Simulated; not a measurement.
**CH5BNO (charge +1): density, localisation and related maps**

```
atom    x (Å)    y (Å)    z (Å)
   B  -0.0768   1.0163  -0.9141
   N   0.5049  -0.2562  -0.4383
   C   0.1827  -0.9209   0.6725
   O  -0.7148  -0.5579   1.5421
   H   0.3370   1.4600  -1.9251
   H  -0.9275   1.5251  -0.2553
   H   1.2349  -0.6953  -1.0008
   H   0.6773  -1.8521   0.9302
   H  -1.2176   0.2810   1.3887
```

The calculation used RKS r2SCAN/6-31G.

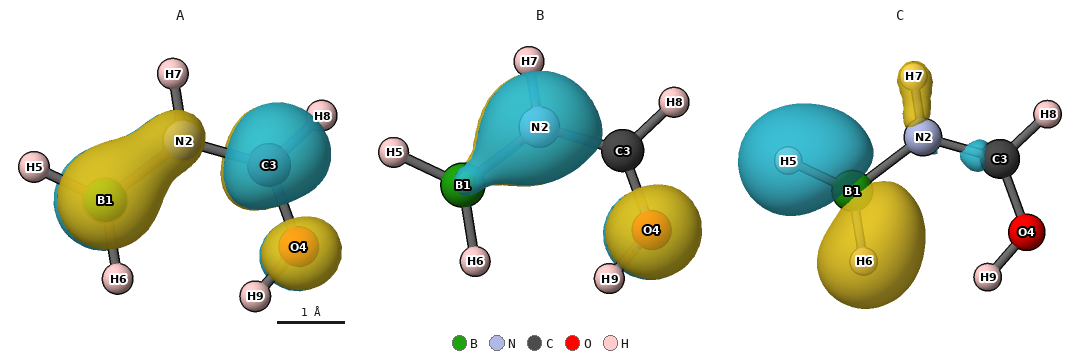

Figure 1. Three frontier orbitals at ±0.15 Å⁻³ᐟ² (yellow and cyan are the two phases), in no order.

> Which picture is the HOMO−1, the HOMO and the LUMO?

B is the HOMO−1 (−15.06 eV). It lies mainly on N2 (about 45 %) and O4 (about 35 %); it changes sign across the molecular plane (π type). C is the HOMO (−14.62 eV). It lies mainly on B1 (about 40 %), H5 (about 30 %) and H6 (about 20 %); it is symmetric in the molecular plane (an in-plane orbital: σ, lone-pair or in-plane π type). A is the LUMO (−9.16 eV). It lies mainly on C3 (about 40 %), B1 (about 25 %), O4 (about 15 %) and N2 (about 10 %); it changes sign across the molecular plane (π type); π-bonding across B1–N2; π-antibonding (a node) across C3–O4.

> What is the HOMO–LUMO gap?

5.46 eV between the orbital energies.

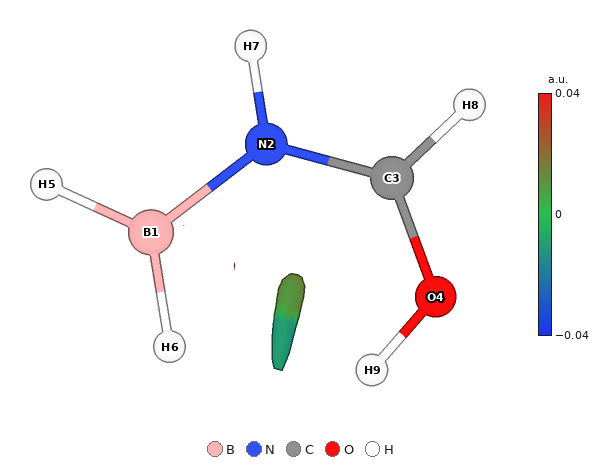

Figure 2. Non-covalent interaction (NCI) plot: the surface where the reduced density gradient is 0.6, for densities under 0.05 a.u., coloured by sign(λ₂)ρ; seen at a tilt.

> What holds or crowds the atoms apart from the covalent bonds?

Between H9 and O4 on one side and B1 and H6 on the other: a weak contact, attractive (blue-green) on one side and crowded (olive to red) on the other.

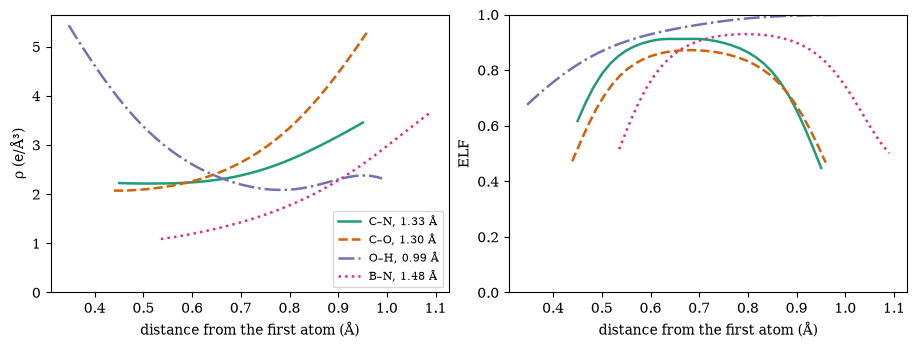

Figure 3. Total electron density and electron localisation function along straight lines between neighbouring atoms. The curves leave out the atomic cores.

> What kind of bonding do the profiles show?

C–N (1.33 Å): ρ at the midpoint is about 2.3 e/Å³; the ELF peaks at about 0.90 between the atoms; localised, covalent bonding.
C–O (1.30 Å): ρ is about 2.4 e/Å³ halfway, with its minimum of 2.1 e/Å³ about 0.5 Å from C; the ELF peaks at about 0.85 between the atoms: a short, strongly polar bond.
O–H (0.99 Å): ρ at the midpoint is about 3.4 e/Å³; the ELF climbs to about 1 towards the hydrogen, as it does in any bond to H; a covalent bond by its length.
B–N (1.48 Å): ρ at the midpoint is about 1.5 e/Å³; the ELF peaks at about 0.95 between the atoms, as expected for a polar covalent bond.

The r2SCAN/6-31G relaxation behind this (9 atoms in its input) took 7.8 s on one thread of AMD EPYC 9R45 (Zen 5), with a peak memory of 0.18 GiB. Launch command: `dft run input.yaml --threads 1 --pin off --max-ram 2048MiB --backend cpu --events-out ev --progress --plain --runs-dir out`. The host was shared, so the time is rough. The program was a development build.
